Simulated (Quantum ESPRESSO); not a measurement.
# Ir(111), 5 layers against a metal electrode: a series in the charge of the slab, part 2 of 4

Wanted: a table for Ir(111), 5 layers against a metal electrode against the charge of the slab, and what can be fitted to it.

Quantum ESPRESSO 7.5; plane-wave DFT, PBE, GBRV ultrasoft pseudopotentials.

So far. Step 2 (Relaxing cell and ions of the reference):  The last row is no step: it is a fresh SCF in the final cell with a new plane-wave basis, -1 meV from the row before.

**3. Relaxing the ions of the reference**

What the set-up leaves free in this member is relaxed.

System of this step: Ir(111), 5 layers. The cell holds 5 atoms: 5 Ir. Its edges and angles: a = 2.736 Å, b = 2.736 Å, c = 24.050 Å, α = 90.0°, β = 90.0°, γ = 60.0°. It derives from Ir. Vacuum lies along c.

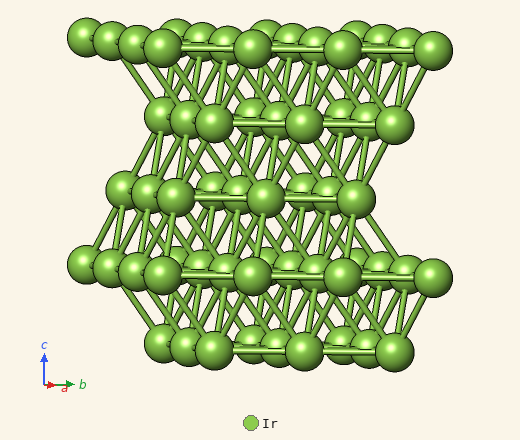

The cell of this step (iridium green). 3×3×1 cells are drawn. Some periodic images of atoms are drawn too.

ref.relax.in reads:

```
&control
  prefix = 'ref.relax'
  outdir = './out'
  pseudo_dir = './pseudo'
  nstep = 40
  forc_conv_thr = 0.001
  calculation = 'relax'
/
&system
  ibrav = 0
  nat = 5
  ntyp = 1
  ecutwfc = 40
  ecutrho = 200
  occupations = 'smearing'
  smearing = 'mv'
  degauss = 0.02
/
&electrons
  conv_thr = 1e-08
  mixing_beta = 0.4
  electron_maxstep = 120
  mixing_mode = 'local-TF'
/
&ions
/
ATOMIC_SPECIES
  Ir  192.2170  ir_pbe_v1.2.uspp.F.UPF
CELL_PARAMETERS angstrom
  2.73596043691400 0.00000000000000 0.00000000000000
  1.36798021845700 2.36941124211670 0.00000000000000
  0.00000000000000 0.00000000000000 24.04979825980024
ATOMIC_POSITIONS crystal
  Ir  0.666666666700 0.666666666700 0.314226937111
  Ir  0.000000000000 0.000000000000 0.407113468555
  Ir  0.333333333300 0.333333333300 0.500000000000 0 0 0
  Ir  0.666666666700 0.666666666700 0.592886531445
  Ir  0.000000000000 0.000000000000 0.685773062889
K_POINTS automatic
  12 12 1 0 0 0
```

The run is started by

```console
> OMP_NUM_THREADS=1 mpirun -n 4 pw.x -nk 4 -in ref.relax.in > ref.relax.out
```

The program printed:

```text
[banner, memory and clock lines left out]
Program PWSCF v.7.5 starts

          URL

     Message from routine setup:
     using ibrav=0 with symmetry is DISCOURAGED, use correct ibrav instead

     G-vector sticks info

     bravais-lattice index     =            0
     lattice parameter (alat)  =       5.1702  a.u.
     unit-cell volume          =    1052.1031 (a.u.)^3
     number of atoms/cell      =            5
     number of atomic types    =            1
     number of electrons       =        75.00
     number of Kohn-Sham states=           46
     kinetic-energy cutoff     =      40.0000  Ry
     charge density cutoff     =     200.0000  Ry
     scf convergence threshold =      1.0E-08
     mixing beta               =       0.4000
     number of iterations used =            8  local-TF  mixing
     energy convergence thresh.=      1.0E-04
     force convergence thresh. =      1.0E-03
     Exchange-correlation= SLA  PW   PBE  PBE
                           (   1   4   3   4   0   0   0)
     nstep                     =           40

     celldm(1)=   5.170216  celldm(2)=   0.000000  celldm(3)=   0.000000
     celldm(4)=   0.000000  celldm(5)=   0.000000  celldm(6)=   0.000000

     crystal axes: (cart. coord. in units of alat)
               a(1) = (   1.000000   0.000000   0.000000 )
               a(2) = (   0.500000   0.866025   0.000000 )
               a(3) = (   0.000000   0.000000   8.790258 )

     reciprocal axes: (cart. coord. in units 2 pi/alat)
               b(1) = (  1.000000 -0.577350  0.000000 )
               b(2) = (  0.000000  1.154701  0.000000 )
               b(3) = (  0.000000  0.000000  0.113762 )

     PseudoPot. # 1 for Ir read from file:
     ./pseudo/ir_pbe_v1.2.uspp.F.UPF
     Pseudo is Ultrasoft + core correction, Zval = 15.0
     Generated by new atomic code, or converted to UPF format
     Using radial grid of  983 points,  7 beta functions with:
                l(1) =   0
                l(2) =   0
                l(3) =   1
                l(4) =   1
                l(5) =   1
                l(6) =   2
                l(7) =   2
     Q(r) pseudized with  8 coefficients,  rinner =    1.400   1.400   1.400
                                                       1.400   1.400

     atomic species   valence    mass     pseudopotential
     Ir               15.00   192.21700     Ir( 1.00)

     12 Sym. Ops., with inversion, found ( 6 have fractional translation)

   Cartesian axes

     site n.     atom                  positions (alat units)
         1        Ir     tau(   1) = (   1.0000000   0.5773503   2.7621359  )
         2        Ir     tau(   2) = (   0.0000000   0.0000000   3.5786324  )
         3        Ir     tau(   3) = (   0.5000000   0.2886751   4.3951290  )
         4        Ir     tau(   4) = (   1.0000000   0.5773503   5.2116256  )
         5        Ir     tau(   5) = (   0.0000000   0.0000000   6.0281222  )

     number of k points=    19  Marzari-Vanderbilt smearing, width (Ry)=  0.0200
                       cart. coord. in units 2pi/alat
        k(    1) = (   0.0000000   0.0000000   0.0000000), wk =   0.0138889
        k(    2) = (   0.0000000   0.0962250   0.0000000), wk =   0.0833333
        k(    3) = (   0.0000000   0.1924501   0.0000000), wk =   0.0833333
        k(    4) = (   0.0000000   0.2886751   0.0000000), wk =   0.0833333
        k(    5) = (   0.0000000   0.3849002   0.0000000), wk =   0.0833333
        k(    6) = (   0.0000000   0.4811252   0.0000000), wk =   0.0833333
        k(    7) = (   0.0000000  -0.5773503   0.0000000), wk =   0.0416667
        k(    8) = (   0.0833333   0.1443376   0.0000000), wk =   0.0833333
        k(    9) = (   0.0833333   0.2405626   0.0000000), wk =   0.1666667
        k(   10) = (   0.0833333   0.3367877   0.0000000), wk =   0.1666667
        k(   11) = (   0.0833333   0.4330127   0.0000000), wk =   0.1666667
        k(   12) = (   0.0833333  -0.6254628   0.0000000), wk =   0.1666667
        k(   13) = (   0.1666667   0.2886751   0.0000000), wk =   0.0833333
        k(   14) = (   0.1666667   0.3849002   0.0000000), wk =   0.1666667
        k(   15) = (   0.1666667  -0.6735753   0.0000000), wk =   0.1666667
        k(   16) = (   0.1666667  -0.5773503   0.0000000), wk =   0.0833333
        k(   17) = (   0.2500000  -0.7216878   0.0000000), wk =   0.0833333
        k(   18) = (   0.2500000  -0.6254628   0.0000000), wk =   0.1666667
        k(   19) = (   0.3333333  -0.5773503   0.0000000), wk =   0.0277778

     Dense  grid:    50335 G-vectors     FFT dimensions: (  24,  24, 216)

     Smooth grid:    36051 G-vectors     FFT dimensions: (  24,  24, 192)

     Initial potential from superposition of free atoms

     starting charge      72.4998, renormalised to      75.0000

     negative rho (up, down):  1.865E+00 0.000E+00
     Starting wfcs are   60 randomized atomic wfcs

     per-process dynamical memory:    52.6 Mb

     Self-consistent Calculation

     iteration #  1     ecut=    40.00 Ry     beta= 0.40
     Davidson diagonalization with overlap
     ethr =  1.00E-02,  avg # of iterations =  5.8

     negative rho (up, down):  1.658E+00 0.000E+00

     total energy              =    -909.06689743 Ry
     estimated scf accuracy    <       9.25485093 Ry

     iteration #  2     ecut=    40.00 Ry     beta= 0.40
     Davidson diagonalization with overlap
     ethr =  1.00E-02,  avg # of iterations =  1.0

     negative rho (up, down):  1.523E+00 0.000E+00

     total energy              =    -908.66651547 Ry
     estimated scf accuracy    <       1.88016982 Ry

     iteration #  3     ecut=    40.00 Ry     beta= 0.40
     Davidson diagonalization with overlap
     ethr =  2.51E-03,  avg # of iterations =  2.1

     negative rho (up, down):  1.498E+00 0.000E+00

     total energy              =    -908.72152424 Ry
     estimated scf accuracy    <       0.21559098 Ry

     iteration #  4     ecut=    40.00 Ry     beta= 0.40
     Davidson diagonalization with overlap
     ethr =  2.87E-04,  avg # of iterations =  5.8

     negative rho (up, down):  1.552E+00 0.000E+00

     total energy              =    -908.76048391 Ry
     estimated scf accuracy    <       0.00728536 Ry

     iteration #  5     ecut=    40.00 Ry     beta= 0.40
     Davidson diagonalization with overlap
     ethr =  9.71E-06,  avg # of iterations =  8.1

     negative rho (up, down):  1.579E+00 0.000E+00

     total energy              =    -908.76050811 Ry
     estimated scf accuracy    <       0.00208755 Ry

     iteration #  6     ecut=    40.00 Ry     beta= 0.40
     Davidson diagonalization with overlap
[...]
8.4636   8.9197   9.0385  10.5352  12.4478  14.3481

          k = 0.0833 0.4330 0.0000 (  4516 PWs)   bands (ev):

   -41.6528 -41.6012 -41.5713 -41.4524 -41.3260 -41.2758 -41.2668 -41.1947
   -41.1177 -41.0504 -41.0472 -40.7581 -40.7580 -40.7180 -40.7169   0.9017
     1.2519   1.5309   1.7946   2.0984   2.3683   2.6816   3.5283   4.0644
     4.4972   4.7707   4.8453   5.0251   5.6104   5.8928   6.4150   6.5775
     6.8742   7.7317   7.8255   7.8855   8.4155   8.6896   8.9267   9.2106
     9.4301   9.6322   9.9055  11.4216  13.4059  15.3493

          k = 0.0833-0.6255 0.0000 (  4500 PWs)   bands (ev):

   -41.7129 -41.6618 -41.6187 -41.4197 -41.3533 -41.2974 -41.2906 -41.2115
   -41.1392 -41.0984 -41.0921 -40.7770 -40.7768 -40.7158 -40.7148   0.9322
     1.0743   1.5170   1.5819   1.9133   2.2963   2.4066   3.4491   4.0171
     4.4498   4.7375   4.9241   5.4800   5.7221   6.2377   7.0306   7.3122
     7.7593   8.0315   8.6105   8.7403   8.8028   9.0617   9.1766   9.5475
    10.3786  11.1464  11.3821  12.2127  13.3746  15.0929

          k = 0.1667 0.2887 0.0000 (  4483 PWs)   bands (ev):

   -41.5789 -41.4980 -41.4624 -41.4436 -41.2818 -41.2482 -41.2119 -41.1655
   -41.0977 -40.9282 -40.9269 -40.7354 -40.7354 -40.7213 -40.7201   0.4444
     1.0941   1.9710   2.5673   2.6665   2.9128   3.0397   3.2920   3.6698
     3.8787   4.2894   4.3919   4.6198   4.7098   5.5484   5.7035   5.9835
     6.1721   6.6800   7.0227   7.1880   7.5815   8.0750   8.2088   8.4364
     8.5006   8.7807   9.0068  10.5577  12.3949  14.3064

          k = 0.1667 0.3849 0.0000 (  4491 PWs)   bands (ev):

   -41.6061 -41.5485 -41.5326 -41.4747 -41.3188 -41.3055 -41.2733 -41.1887
   -41.1424 -41.0082 -41.0077 -40.7865 -40.7859 -40.7172 -40.7167   1.2545
     1.5779   1.9401   2.2824   2.4931   2.8257   3.1981   3.5663   3.6031
     3.9976   4.2261   4.5326   4.9352   5.0448   5.3496   5.5096   6.1138
     6.6092   6.7368   7.3365   7.5901   7.9418   8.8358   8.9308   9.2200
     9.6460   9.7674  10.1599  11.5991  13.4586  15.5864

          k = 0.1667-0.6736 0.0000 (  4509 PWs)   bands (ev):

   -41.6629 -41.6125 -41.5777 -41.4405 -41.3488 -41.3416 -41.3225 -41.2050
   -41.1788 -41.0619 -41.0608 -40.8252 -40.8245 -40.7140 -40.7138   1.4303
     1.5130   2.0208   2.1137   2.2747   2.6477   3.0063   3.4570   3.7955
     3.9524   4.6785   4.7906   5.1064   5.3770   5.8595   6.1679   6.3234
     6.7547   7.4991   7.7380   7.8128   8.2698   9.0096   9.1147   9.5297
    10.9936  11.3281  11.9037  13.0781  14.7206  15.1867

          k = 0.1667-0.5774 0.0000 (  4498 PWs)   bands (ev):

   -41.6861 -41.6369 -41.5932 -41.4216 -41.3684 -41.3543 -41.3373 -41.2056
   -41.1979 -41.0809 -41.0785 -40.8395 -40.8386 -40.7129 -40.7127   1.4079
     1.4322   1.9813   2.0626   2.2311   2.6596   2.8803   3.4212   3.6390
     4.1290   4.6893   4.9641   5.1188   5.6242   5.7864   6.6105   6.8282
     6.9033   7.6862   8.1204   8.4160   8.4975   8.8469   9.0299   9.3616
    12.0635  12.5899  12.9504  13.4078  13.7155  15.0888

          k = 0.2500-0.7217 0.0000 (  4477 PWs)   bands (ev):

   -41.6281 -41.5805 -41.5484 -41.4669 -41.3778 -41.3689 -41.2988 -41.2310
   -41.1831 -41.0371 -41.0353 -40.8571 -40.8561 -40.7135 -40.7130   1.8053
     1.8563   2.2758   2.2813   2.8380   2.9125   3.1904   3.4753   3.6160
     3.9139   4.2554   4.4661   5.1933   5.2738   5.3115   5.4366   6.1906
     6.5425   6.8899   7.3216   7.4748   8.1738   9.0195   9.2008   9.5132
    11.1449  11.4387  12.1010  13.3451  14.9907  16.1330

          k = 0.2500-0.6255 0.0000 (  4484 PWs)   bands (ev):

   -41.6328 -41.5888 -41.5493 -41.4706 -41.4325 -41.4087 -41.3074 -41.2532
   -41.2067 -41.0435 -41.0421 -40.9086 -40.9073 -40.7113 -40.7110   1.8464
     2.0086   2.4239   2.5417   2.7028   3.0349   3.0962   3.3192   3.5722
     4.0119   4.4596   4.6298   5.1890   5.3031   5.7508   5.7984   6.1509
     6.6650   7.1094   7.3927   8.0019   8.3585   8.7986   8.9565   9.2219
    12.4736  13.1503  13.9288  14.2084  14.8753  15.0862

          k = 0.3333-0.5774 0.0000 (  4455 PWs)   bands (ev):

   -41.5827 -41.5492 -41.5492 -41.5104 -41.4643 -41.4643 -41.2839 -41.2839
   -41.2182 -41.0045 -41.0030 -40.9720 -40.9720 -40.7102 -40.7102   2.2412
     2.3132   2.3132   2.8134   2.9011   2.9011   3.1161   3.4115   3.4115
     4.2310   4.5599   4.5599   5.3325   5.3847   5.3847   5.3928   6.5644
     6.5644   6.9350   7.1834   8.2818   8.2818   8.6918   8.7745   8.7745
    13.6241  13.6241  13.8326  14.5228  14.5228  15.4506

     the Fermi energy is     8.2345 ev

!    total energy              =    -908.76125120 Ry
     estimated scf accuracy    <          3.9E-11 Ry
     smearing contrib. (-TS)   =       0.00201678 Ry
     internal energy E=F+TS    =    -908.76326797 Ry

     The total energy is F=E-TS. E is the sum of the following terms:
     one-electron contribution =   -6922.12215530 Ry
     hartree contribution      =    3486.97206793 Ry
     xc contribution           =    -251.76936527 Ry
     ewald contribution        =    2778.15618466 Ry

     convergence has been achieved in  13 iterations

     negative rho (up, down):  1.575E+00 0.000E+00

     Forces acting on atoms (cartesian axes, Ry/au):

     atom    1 type  1   force =     0.00000000    0.00000000   -0.00032620
     atom    2 type  1   force =     0.00000000   -0.00000000    0.00125485
     atom    3 type  1   force =     0.00000000    0.00000000    0.00000000
     atom    4 type  1   force =     0.00000000    0.00000000   -0.00125485
     atom    5 type  1   force =     0.00000000    0.00000000    0.00032620

     Total force =     0.001834     Total SCF correction =     0.000033
     Energy error            =      8.9E-05 Ry
     Gradient error          =      1.3E-03 Ry/Bohr

     number of scf cycles    =   7
     number of bfgs steps    =   6

     energy             old  =    -908.7611620101 Ry
     energy             new  =    -908.7612511968 Ry

     CASE: energy            _new < energy            _old

     new trust radius        =       0.0043159205 bohr
     new conv_thr            =            1.0E-10 Ry

ATOMIC_POSITIONS (crystal)
Ir               0.6666666667        0.6666666667        0.3163542671
Ir               0.0000000000       -0.0000000000        0.4073453754
Ir               0.3333333333        0.3333333333        0.5000000000    0   0   0
Ir               0.6666666667        0.6666666667        0.5926546246
Ir              -0.0000000000       -0.0000000000        0.6836457329

     XML data file
     NEW-OLD atomic charge density approx. for the potential

     negative rho (up, down):  1.574E+00 0.000E+00

     per-process dynamical memory:    73.9 Mb

     Self-consistent Calculation

     iteration #  1     ecut=    40.00 Ry     beta= 0.40
     Davidson diagonalization with overlap
     ethr =  1.00E-06,  avg # of iterations =  4.0

     negative rho (up, down):  1.574E+00 0.000E+00

     total energy              =    -908.76119815 Ry
     estimated scf accuracy    <       0.00257429 Ry

     iteration #  2     ecut=    40.00 Ry     beta= 0.40
     Davidson diagonalization with overlap
     ethr =  3.43E-06,  avg # of iterations =  1.0

     negative rho (up, down):  1.574E+00 0.000E+00

     total energy              =    -908.76125581 Ry
     estimated scf accuracy    <       0.00004041 Ry

     iteration #  3     ecut=    40.00 Ry     beta= 0.40
     Davidson diagonalization with overlap
     ethr =  5.39E-08,  avg # of iterations =  1.1

     negative rho (up, down):  1.574E+00 0.000E+00

     total energy              =    -908.76125427 Ry
     estimated scf accuracy    <       0.00004117 Ry

     iteration #  4     ecut=    40.00 Ry     beta= 0.40
     Davidson diagonalization with overlap
     ethr =  5.39E-08,  avg # of iterations =  1.1

     negative rho (up, down):  1.574E+00 0.000E+00

     total energy              =    -908.76125590 Ry
     estimated scf accuracy    <       0.00000136 Ry

     iteration #  5     ecut=    40.00 Ry     beta= 0.40
     Davidson diagonalization with overlap
     e
```

Wall time 4.1 min (4 MPI ranks of Arm Neoverse V1, shared host); peak memory 0.56 GiB.

Relaxation path:

```csv
step,energy less that of the first step (eV),largest force (eV/Å)
1,0.0000,0.4372
2,-0.0095,0.3094
3,-0.0150,0.1838
4,-0.0175,0.1483
5,-0.0186,0.1499
6,-0.0199,0.1165
7,-0.0212,0.0323
8,-0.0212,0.0030
```

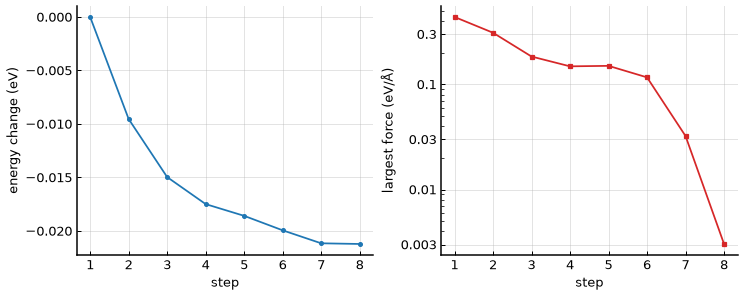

Energy and largest force along the relaxation.

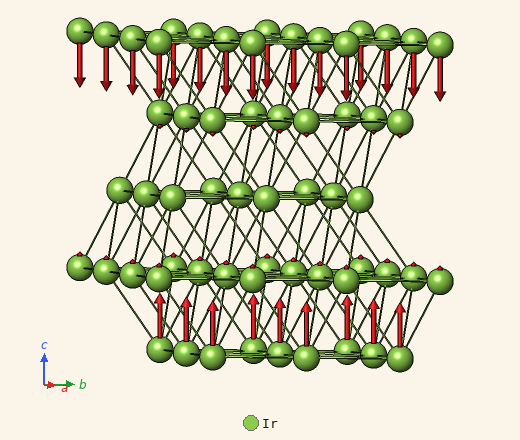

Displacements in the relaxation, exaggerated; the longest in the cell stands for 0.05 Å. 3×3×1 cells are drawn. Some periodic images of atoms are drawn too.

The atoms that moved most (Å):

```
atom     dx     dy      dz  length
 Ir1  0.000  0.000   0.051   0.051
 Ir5  0.000  0.000  -0.051   0.051
 Ir4  0.000  0.000  -0.006   0.006
 Ir2  0.000  0.000   0.006   0.006
```

The relaxation lowers the energy by 4 meV an atom. On the free atoms the largest force ends at 0.003 eV/Å.

Read from the output:

| Quantity | Value |
| --- | --- |
| free energy | -12364.3268 eV |
| Fermi energy | 8.235 eV |

[end of part 2 of 4]

[Logs are printed without paths, hosts, clocks, repeated set-up lines and the standing remarks that a program may print on its own settings, such as how far it seeks lower states.]

[Hosts, paths, dates, database ids (printed as entryN), source tags and the programs' standing remarks are cut or masked in the printed files.]

[Maps of the electrostatic potential energy from the unnamed code leave out the sawtooth potential of an applied field or a dipole correction, so their vacuum need not be flat; planar profiles and work functions include it.]
